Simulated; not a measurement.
**Molecular dynamics, with input and output: SiH2O2F2 (part 1 of 3)**

The run: molecular dynamics of SiH2O2F2. Method and program: RKS PBE-D4/def2-SVP.

It belongs to a series of runs on one base structure; here: dynamics from the highest image of the converged band. Figures and captions count atoms from 1; the log counts them from 0 in places.

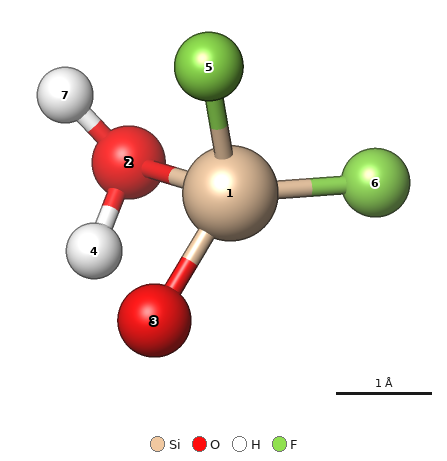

The starting structure (ball-and-stick view, seen at a tilt; atoms are numbered from 1 in the order of the input).

The input
```yaml
crystal:
  periodic: [false, false, false]
  atoms:
    - { symbol: Si, position_ang: [-0.512481, 0.046093, 0.525888] }
    - { symbol: O, position_ang: [1.016251, -0.251939, -0.537922] }
    - { symbol: O, position_ang: [-1.309313, -0.838472, -0.500011] }
    - { symbol: H, position_ang: [0.175776, -0.739479, -1.046362] }
    - { symbol: F, position_ang: [-0.593252, 1.663481, 0.595388] }
    - { symbol: F, position_ang: [-0.100293, -0.400754, 2.020351] }
    - { symbol: H, position_ang: [1.323413, 0.521168, -1.057232] }
basis:
  gaussian: { orbitals: def2-SVP }
hamiltonian:
  xc: pbe
  dispersion: d4
md:
  timestep: 0.5
  n_steps: 200
  ensemble: nve
  temperature: 300.0
  initial_velocities: maxwell_boltzmann
  seed: 8677
```

Run on 2 threads of AMD EPYC (Zen 5), 16 GiB of memory available, shared host.

Launch command:
```bash
dft run input.yaml --threads 2 --pin off --max-ram 3072MiB --backend cpu --events-out ev --progress --plain --runs-dir out
```

Output
```
Engine: dft, x86_64-unknown-linux-gnu
Functional definition: PBE
  parameter kappa = 0.804
  parameter beta = 0.06672455060314922
  exchange = pbe_x(kappa = kappa, mu = beta*pi^2/3)
  correlation = pbe_c(beta = beta)
894 factors; their error is unknown
mean field evaluation 1: about -17407.0390 eV, gradient 8.1e1 eV
mean field evaluation 2: about -17324.6793 eV, gradient 1.9e2 eV
mean field evaluation 4: about -17418.1629 eV, gradient 1.2e1 eV
mean field evaluation 8: about -17418.3918 eV, gradient 1.5e-1 eV
mean field evaluation 16: about -17418.3373 eV, gradient 6.3e-4 eV
mean field -17418.33726489 eV, -640.1120879117 hartree, gradient 6.0e-5 eV, S^2 0.000000; 0 other end points of the search recorded, 0 dependent functions left out
the calculation of the forces begins
reference -17418.33729084 eV, -640.1120888652 hartree; 25, 25 occupied and 59, 59 virtual orbitals, 894 factors
md step     0: t =     0.00 fs  T =   300.0 K  F+E_penalty+E_count = -17418.46152371 eV  E_kin = 0.193890 eV  conserved = -17418.26763371 eV  (26 SCF iters)
these checks for a lower state are left out or cut short: starts, cluster_reference, orbital_swaps, neighbouring_geometries, increment
894 factors; their error is unknown
mean field -17418.33570219 eV, -640.1120304837 hartree, gradient 1.1e-5 eV, S^2 0.000000; 0 other end points of the search recorded, 0 dependent functions left out
the calculation of the forces begins
reference -17418.33572815 eV, -640.1120314376 hartree; 25, 25 occupied and 59, 59 virtual orbitals, 894 factors
md step     1: t =     0.50 fs  T =   298.4 K  F+E_penalty+E_count = -17418.46047004 eV  E_kin = 0.192853 eV  conserved = -17418.26761735 eV  (30 SCF iters)
[... from here on the SCF iterations and repeated set-up lines of each step are left out, up to the last step ...]
md step     2: t =     1.00 fs  T =   294.0 K  F+E_penalty+E_count = -17418.45757674 eV  E_kin = 0.190000 eV  conserved = -17418.26757680 eV  (30 SCF iters)
md step     3: t =     1.50 fs  T =   287.7 K  F+E_penalty+E_count = -17418.45346940 eV  E_kin = 0.185938 eV  conserved = -17418.26753189 eV  (29 SCF iters)
md step     4: t =     2.00 fs  T =   280.6 K  F+E_penalty+E_count = -17418.44883958 eV  E_kin = 0.181334 eV  conserved = -17418.26750546 eV  (30 SCF iters)
md step     5: t =     2.50 fs  T =   273.2 K  F+E_penalty+E_count = -17418.44410598 eV  E_kin = 0.176597 eV  conserved = -17418.26750854 eV  (29 SCF iters)
md step     6: t =     3.00 fs  T =   265.7 K  F+E_penalty+E_count = -17418.43924407 eV  E_kin = 0.171710 eV  conserved = -17418.26753448 eV  (30 SCF iters)
md step     7: t =     3.50 fs  T =   257.3 K  F+E_penalty+E_count = -17418.43388298 eV  E_kin = 0.166320 eV  conserved = -17418.26756334 eV  (30 SCF iters)
md step     8: t =     4.00 fs  T =   247.6 K  F+E_penalty+E_count = -17418.42760452 eV  E_kin = 0.160030 eV  conserved = -17418.26757426 eV  (29 SCF iters)
md step     9: t =     4.50 fs  T =   236.3 K  F+E_penalty+E_count = -17418.42025879 eV  E_kin = 0.152702 eV  conserved = -17418.26755726 eV  (30 SCF iters)
md step    10: t =     5.00 fs  T =   223.7 K  F+E_penalty+E_count = -17418.41212078 eV  E_kin = 0.144604 eV  conserved = -17418.26751669 eV  (30 SCF iters)
md step    11: t =     5.50 fs  T =   211.0 K  F+E_penalty+E_count = -17418.40382651 eV  E_kin = 0.136359 eV  conserved = -17418.26746752 eV  (30 SCF iters)
md step    12: t =     6.00 fs  T =   199.2 K  F+E_penalty+E_count = -17418.39614468 eV  E_kin = 0.128717 eV  conserved = -17418.26742749 eV  (30 SCF iters)
md step    13: t =     6.50 fs  T =   189.2 K  F+E_penalty+E_count = -17418.38970179 eV  E_kin = 0.122292 eV  conserved = -17418.26740990 eV  (29 SCF iters)
md step    14: t =     7.00 fs  T =   181.6 K  F+E_penalty+E_count = -17418.38477367 eV  E_kin = 0.117354 eV  conserved = -17418.26741925 eV  (28 SCF iters)
md step    15: t =     7.50 fs  T =   176.0 K  F+E_penalty+E_count = -17418.38121397 eV  E_kin = 0.113764 eV  conserved = -17418.26745028 eV  (29 SCF iters)
md step    16: t =     8.00 fs  T =   171.8 K  F+E_penalty+E_count = -17418.37853875 eV  E_kin = 0.111049 eV  conserved = -17418.26748953 eV  (28 SCF iters)
md step    17: t =     8.50 fs  T =   168.1 K  F+E_penalty+E_count = -17418.37613999 eV  E_kin = 0.108620 eV  conserved = -17418.26751965 eV  (29 SCF iters)
md step    18: t =     9.00 fs  T =   164.1 K  F+E_penalty+E_count = -17418.37355794 eV  E_kin = 0.106032 eV  conserved = -17418.26752581 eV  (30 SCF iters)
md step    19: t =     9.50 fs  T =   159.7 K  F+E_penalty+E_count = -17418.37071003 eV  E_kin = 0.103207 eV  conserved = -17418.26750277 eV  (30 SCF iters)
md step    20: t =    10.00 fs  T =   155.5 K  F+E_penalty+E_count = -17418.36796637 eV  E_kin = 0.100507 eV  conserved = -17418.26745943 eV  (30 SCF iters)
md step    21: t =    10.50 fs  T =   152.5 K  F+E_penalty+E_count = -17418.36600550 eV  E_kin = 0.098589 eV  conserved = -17418.26741690 eV  (30 SCF iters)
md step    22: t =    11.00 fs  T =   151.8 K  F+E_penalty+E_count = -17418.36548638 eV  E_kin = 0.098088 eV  conserved = -17418.26739861 eV  (30 SCF iters)
md step    23: t =    11.50 fs  T =   153.6 K  F+E_penalty+E_count = -17418.36668966 eV  E_kin = 0.099273 eV  conserved = -17418.26741701 eV  (30 SCF iters)
md step    24: t =    12.00 fs  T =   157.6 K  F+E_penalty+E_count = -17418.36932855 eV  E_kin = 0.101863 eV  conserved = -17418.26746573 eV  (29 SCF iters)
md step    25: t =    12.50 fs  T =   162.7 K  F+E_penalty+E_count = -17418.37264694 eV  E_kin = 0.105124 eV  conserved = -17418.26752285 eV  (30 SCF iters)
md step    26: t =    13.00 fs  T =   167.4 K  F+E_penalty+E_count = -17418.37575442 eV  E_kin = 0.108191 eV  conserved = -17418.26756333 eV  (30 SCF iters)
md step    27: t =    13.50 fs  T =   170.9 K  F+E_penalty+E_count = -17418.37801326 eV  E_kin = 0.110442 eV  conserved = -17418.26757138 eV  (29 SCF iters)
md step    28: t =    14.00 fs  T =   172.9 K  F+E_penalty+E_count = -17418.37928397 eV  E_kin = 0.111737 eV  conserved = -17418.26754699 eV  (30 SCF iters)
md step    29: t =    14.50 fs  T =   174.0 K  F+E_penalty+E_count = -17418.37993215 eV  E_kin = 0.112428 eV  conserved = -17418.26750378 eV  (30 SCF iters)
md step    30: t =    15.00 fs  T =   175.1 K  F+E_penalty+E_count = -17418.38062406 eV  E_kin = 0.113163 eV  conserved = -17418.26746124 eV  (30 SCF iters)
md step    31: t =    15.50 fs  T =   177.3 K  F+E_penalty+E_count = -17418.38202007 eV  E_kin = 0.114583 eV  conserved = -17418.26743744 eV  (30 SCF iters)
md step    32: t =    16.00 fs  T =   181.1 K  F+E_penalty+E_count = -17418.38448995 eV  E_kin = 0.117047 eV  conserved = -17418.26744262 eV  (29 SCF iters)
md step    33: t =    16.50 fs  T =   186.4 K  F+E_penalty+E_count = -17418.38795162 eV  E_kin = 0.120476 eV  conserved = -17418.26747574 eV  (29 SCF iters)
md step    34: t =    17.00 fs  T =   192.4 K  F+E_penalty+E_count = -17418.39188658 eV  E_kin = 0.124361 eV  conserved = -17418.26752522 eV  (30 SCF iters)
md step    35: t =    17.50 fs  T =   198.0 K  F+E_penalty+E_count = -17418.39552522 eV  E_kin = 0.127953 eV  conserved = -17418.26757191 eV  (30 SCF iters)
md step    36: t =    18.00 fs  T =   202.0 K  F+E_penalty+E_count = -17418.39814265 eV  E_kin = 0.130546 eV  conserved = -17418.26759698 eV  (29 SCF iters)
md step    37: t =    18.50 fs  T =   203.9 K  F+E_penalty+E_count = -17418.39935293 eV  E_kin = 0.131763 eV  conserved = -17418.26758961 eV  (28 SCF iters)
md step    38: t =    19.00 fs  T =   203.8 K  F+E_penalty+E_count = -17418.39927645 eV  E_kin = 0.131724 eV  conserved = -17418.26755284 eV  (31 SCF iters)
md step    39: t =    19.50 fs  T =   202.7 K  F+E_penalty+E_count = -17418.39848684 eV  E_kin = 0.130982 eV  conserved = -17418.26750456 eV  (30 SCF iters)
md step    40: t =    20.00 fs  T =   201.6 K  F+E_penalty+E_count = -17418.39773270 eV  E_kin = 0.130263 eV  conserved = -17418.26746933 eV  (31 SCF iters)
md step    41: t =    20.50 fs  T =   201.3 K  F+E_penalty+E_count = -17418.39755750 eV  E_kin = 0.130091 eV  conserved = -17418.26746617 eV  (30 SCF iters)
md step    42: t =    21.00 fs  T =   201.9 K  F+E_penalty+E_count = -17418.39801297 eV  E_kin = 0.130517 eV  conserved = -17418.26749647 eV  (30 SCF iters)
md step    43: t =    21.50 fs  T =   202.8 K  F+E_penalty+E_count = -17418.39863118 eV  E_kin = 0.131087 eV  conserved = -17418.26754421 eV  (31 SCF iters)
md step    44: t =    22.00 fs  T =   202.8 K  F+E_penalty+E_count = -17418.39866588 eV  E_kin = 0.131080 eV  conserved = -17418.26758619 eV  (31 SCF iters)
md step    45: t =    22.50 fs  T =   200.9 K  F+E_penalty+E_count = -17418.39745987 eV  E_kin = 0.129857 eV  conserved = -17418.26760248 eV  (30 SCF iters)
md step    46: t =    23.00 fs  T =   196.8 K  F+E_penalty+E_count = -17418.39475108 eV  E_kin = 0.127164 eV  conserved = -17418.26758659 eV  (31 SCF iters)
md step    47: t =    23.50 fs  T =   190.7 K  F+E_penalty+E_count = -17418.39077969 eV  E_kin = 0.123234 eV  conserved = -17418.26754538 eV  (31 SCF iters)
md step    48: t =    24.00 fs  T =   183.6 K  F+E_penalty+E_count = -17418.38618317 eV  E_kin = 0.118688 eV  conserved = -17418.26749486 eV  (31 SCF iters)
md step    49: t =    24.50 fs  T =   176.8 K  F+E_penalty+E_count = -17418.38174817 eV  E_kin = 0.114295 eV  conserved = -17418.26745305 eV  (31 SCF iters)
md step    50: t =    25.00 fs  T =   171.3 K  F+E_penalty+E_count = -17418.37812711 eV  E_kin = 0.110693 eV  conserved = -17418.26743384 eV  (29 SCF iters)
md step    51: t =    25.50 fs  T =   167.4 K  F+E_penalty+E_count = -17418.37561924 eV  E_kin = 0.108177 eV  conserved = -17418.26744245 eV  (29 SCF iters)
md step    52: t =    26.00 fs  T =   165.0 K  F+E_penalty+E_count = -17418.37409023 eV  E_kin = 0.106617 eV  conserved = -17418.26747319 eV  (29 SCF iters)
md step    53: t =    26.50 fs  T =   163.3 K  F+E_penalty+E_count = -17418.37306427 eV  E_kin = 0.105554 eV  conserved = -17418.26751067 eV  (30 SCF iters)
md step    54: t =    27.00 fs  T =   161.6 K  F+E_penalty+E_count = -17418.37196755 eV  E_kin = 0.104433 eV  conserved = -17418.26753501 eV  (30 SCF iters)
md step    55: t =    27.50 fs  T =   159.2 K  F+E_penalty+E_count = -17418.37043662 eV  E_kin = 0.102906 eV  conserved = -17418.26753076 eV  (30 SCF iters)
md step    56: t =    28.00 fs  T =   156.4 K  F+E_penalty+E_count = -17418.36855265 eV  E_kin = 0.101057 eV  conserved = -17418.26749593 eV  (28 SCF iters)
md step    57: t =    28.50 fs  T =   153.8 K  F+E_penalty+E_count = -17418.36686517 eV  E_kin = 0.099420 eV  conserved = -17418.26744556 eV  (30 SCF iters)
md step    58: t =    29.00 fs  T =   152.8 K  F+E_penalty+E_count = -17418.36615567 eV  E_kin = 0.098750 eV  conserved = -17418.26740552 eV  (29 SCF iters)
md step    59: t =    29.50 fs  T =   154.2 K  F+E_penalty+E_count = -17418.36704124 eV  E_kin = 0.099643 eV  conserved = -17418.26739802 eV  (29 SCF iters)
md step    60: t =    30.00 fs  T =   158.1 K  F+E_penalty+E_count = -17418.36963687 eV  E_kin = 0.102209 eV  conserved = -17418.26742809 eV  (30 SCF iters)
md step    61: t =    30.50 fs  T =   164.0 K  F+E_penalty+E_count = -17418.37347833 eV  E_kin = 0.105997 eV  conserved = -17418.26748091 eV  (30 SCF iters)
md step    62: t =    31.00 fs  T =   170.5 K  F+E_penalty+E_count = -17418.37774662 eV  E_kin = 0.110215 eV  conserved = -17418.26753156 eV  (29 SCF iters)
md step    63: t =    31.50 fs  T =   176.5 K  F+E_penalty+E_count = -17418.38164948 eV  E_kin = 0.114090 eV  conserved = -17418.26755934 eV  (29 SCF iters)
md step    64: t =    32.00 fs  T =   181.3 K  F+E_penalty+E_count = -17418.38474318 eV  E_kin = 0.117186 eV  conserved = -17418.26755720 eV  (29 SCF iters)
md step    65: t =    32.50 fs  T =   184.9 K  F+E_penalty+E_count = -17418.38704902 eV  E_kin = 0.119517 eV  conserved = -17418.26753203 eV  (29 SCF iters)
md step    66: t =    33.00 fs  T =   187.9 K  F+E_penalty+E_count = -17418.38895246 eV  E_kin = 0.121453 eV  conserved = -17418.26749954 eV  (28 SCF iters)
md step    67: t =    33.50 fs  T =   191.1 K  F+E_penalty+E_count = -17418.39096548 eV  E_kin = 0.123491 eV  conserved = -17418.26747496 eV  (29 SCF iters)
md step    68: t =    34.00 fs  T =   195.0 K  F+E_penalty+E_count = -17418.39347192 eV  E_kin = 0.126001 eV  conserved = -17418.26747056 eV  (29 SCF iters)
md step    69: t =    34.50 fs  T =   199.7 K  F+E_penalty+E_count = -17418.39653836 eV  E_kin = 0.129048 eV  conserved = -17418.26749030 eV  (29 SCF iters)
md step    70: t =    35.00 fs  T =   204.7 K  F+E_penalty+E_count = -17418.39985574 eV  E_kin = 0.132328 eV  conserved = -17418.26752780 eV  (29 SCF iters)
md step    71: t =    35.50 fs  T =   209.3 K  F+E_penalty+E_count = -17418.40283642 eV  E_kin = 0.135268 eV  conserved = -17418.26756876 eV  (28 SCF iters)
md step    72: t =    36.00 fs  T =   212.4 K  F+E_penalty+E_count = -17418.40484364 eV  E_kin = 0.137249 eV  conserved = -17418.26759466 eV  (29 SCF iters)
md step    73: t =    36.50 fs  T =   213.4 K  F+E_penalty+E_count = -17418.40548221 eV  E_kin = 0.137892 eV  conserved = -17418.26759060 eV  (29 SCF iters)
md step    74: t =    37.00 fs  T =   212.4 K  F+E_penalty+E_count = -17418.40482390 eV  E_kin = 0.137270 eV  conserved = -17418.26755439 eV  (29 SCF iters)
md step    75: t =    37.50 fs  T =   210.3 K  F+E_penalty+E_count = -17418.40343457 eV  E_kin = 0.135934 eV  conserved = -17418.26750024 eV  (29 SCF iters)
md step    76: t =    38.00 fs  T =   208.4 K  F+E_penalty+E_count = -17418.40214924 eV  E_kin = 0.134695 eV  conserved = -17418.26745418 eV  (28 SCF iters)
md step    77: t =    38.50 fs  T =   207.7 K  F+E_penalty+E_count = -17418.40168084 eV  E_kin = 0.134242 eV  conserved = -17418.26743841 eV  (29 SCF iters)
md step    78: t =    39.00 fs  T =   208.6 K  F+E_penalty+E_count = -17418.40227933 eV  E_kin = 0.134821 eV  conserved = -17418.26745857 eV  (28 SCF iters)
md step    79: t =    39.50 fs  T =   210.6 K  F+E_penalty+E_count = -17418.40364074 eV  E_kin = 0.136139 eV  conserved = -17418.26750185 eV  (29 SCF iters)
md step    80: t =    40.00 fs  T =   212.9 K  F+E_penalty+E_count = -17418.40510946 eV  E_kin = 0.137565 eV  conserved = -17418.26754396 eV  (29 SCF iters)
md step    81: t =    40.50 fs  T =   214.3 K  F+E_penalty+E_count = -17418.40604384 eV  E_kin = 0.138479 eV  conserved = -17418.26756477 eV  (29 SCF iters)
md step    82: t =    41.00 fs  T =   214.4 K  F+E_penalty+E_count = -17418.40612725 eV  E_kin = 0.138570 eV  conserved = -17418.26755721 eV  (29 SCF iters)
md step    83: t =    41.50 fs  T =   213.5 K  F+E_penalty+E_count = -17418.40548261 eV  E_kin = 0.137955 eV  conserved = -17418.26752778 eV  (29 SCF iters)
md step    84: t =    42.00 fs  T =   212.1 K  F+E_penalty+E_count = -17418.40457572 eV  E_kin = 0.137085 eV  conserved = -17418.26749107 eV  (29 SCF iters)
md step    85: t =    42.50 fs  T =   211.2 K  F+E_penalty+E_count = -17418.40398778 eV  E_kin = 0.136525 eV  conserved = -17418.26746284 eV  (28 SCF iters)
md step    86: t =    43.00 fs  T =   211.5 K  F+E_penalty+E_count = -17418.40416427 eV  E_kin = 0.136709 eV  conserved = -17418.26745482 eV  (28 SCF iters)
md step    87: t =    43.50 fs  T =   213.1 K  F+E_penalty+E_count = -17418.40522710 eV  E_kin = 0.137756 eV  conserved = -17418.26747133 eV  (29 SCF iters)
md step    88: t =    44.00 fs  T =   215.7 K  F+E_penalty+E_count = -17418.40690564 eV  E_kin = 0.139398 eV  conserved = -17418.26750779 eV  (29 SCF iters)
md step    89: t =    44.50 fs  T =   218.3 K  F+E_penalty+E_count = -17418.40861258 eV  E_kin = 0.141062 eV  conserved = -17418.26755096 eV  (29 SCF iters)
md step    90: t =    45.00 fs  T =   219.8 K  F+E_penalty+E_count = -17418.40965761 eV  E_kin = 0.142075 eV  conserved = -17418.26758212 eV  (29 SCF iters)
md step    91: t =    45.50 fs  T =   219.6 K  F+E_penalty+E_count = -17418.40954098 eV  E_kin = 0.141956 eV  conserved = -17418.26758465 eV  (29 SCF iters)
md step    92: t =    46.00 fs  T =   217.6 K  F+E_penalty+E_count = -17418.40821044 eV  E_kin = 0.140657 eV  conserved = -17418.26755312 eV  (27 SCF iters)
md step    93: t =    46.50 fs  T =   214.5 K  F+E_penalty+E_count = -17418.40613981 eV  E_kin = 0.138640 eV  conserved = -17418.26749945 eV  (28 SCF iters)
md step    94: t =    47.00 fs  T =   211.5 K  F+E_penalty+E_count = -17418.40414421 eV  E_kin = 0.136695 eV  conserved = -17418.26744910 eV  (29 SCF iters)
md step    95: t =    47.50 fs  T =   209.8 K  F+E_penalty+E_count = -17418.40299224 eV  E_kin = 0.135565 eV  conserved = -17418.26742722 eV  (29 SCF iters)
md step    96: t =    48.00 fs  T =   209.8 K  F+E_penalty+E_count = -17418.40302530 eV  E_kin = 0.135582 eV  conserved = -17418.26744348 eV  (28 SCF iters)
md step    97: t =    48.50 fs  T =   211.2 K  F+E_penalty+E_count = -17418.40401434 eV  E_kin = 0.136529 eV  conserved = -17418.26748544 eV  (29 SCF iters)
md step    98: t =    49.00 fs  T =   213.2 K  F+E_penalty+E_count = -17418.40534223 eV  E_kin = 0.137814 eV  conserved = -17418.26752802 eV  (28 SCF iters)
md step    99: t =    49.50 fs  T =   214.8 K  F+E_penalty+E_count = -17418.40638217 eV  E_kin = 0.138834 eV  conserved = -17418.26754820 eV  (28 SCF iters)
md step   100: t =    50.00 fs  T =   215.5 K  F+E_penalty+E_count = -17418.40684269 eV  E_kin = 0.139305 eV  conserved = -17418.26753809 eV  (28 SCF iters)
md step   101: t =    50.50 fs  T =   215.7 K  F+E_penalty+E_count = -17418.40689823 eV  E_kin = 0.139393 eV  conserved = -17418.26750484 eV  (28 SCF iters)
md step   102: t =    51.00 fs  T =   216.0 K  F+E_penalty+E_count = -17418.40708071 eV  E_kin = 0.139615 eV  conserved = -17418.26746543 eV  (28 SCF iters)
md step   103: t =    51.50 fs  T =   217.5 K  F+E_penalty+E_count = -17418.40801601 eV  E_kin = 0.140578 eV  conserved = -17418.26743828 eV  (29 SCF iters)
md step   104: t =    52.00 fs  T =   220.8 K  F+E_penalty+E_count = -17418.41013377 eV  E_kin = 0.142697 eV  conserved = -17418.26743646 eV  (29 SCF iters)
md step   105: t =    52.50 fs  T =   225.9 K  F+E_penalty+E_count = -17418.41345888 eV  E_kin = 0.145995 eV  conserved = -17418.26746386 eV  (29 SCF iters)
md step   106: t =    53.00 fs  T =   232.1 K  F+E_penalty+E_count = -17418.41755144 eV  E_kin = 0.150038 eV  conserved = -17418.26751347 eV  (29 SCF iters)
md step   107: t =    53.50 fs  T =   238.4 K  F+E_penalty+E_count = -17418.42161991 eV  E_kin = 0.154051 eV  conserved = -17418.26756885 eV  (28 SCF iters)
```

The PBE-D4/def2-SVP dynamics run behind this (7 atoms in its input) took 76 s (wall time) on 2 threads of AMD EPYC 9R45 (Zen 5). The machine was shared with other jobs. The program was a development build.
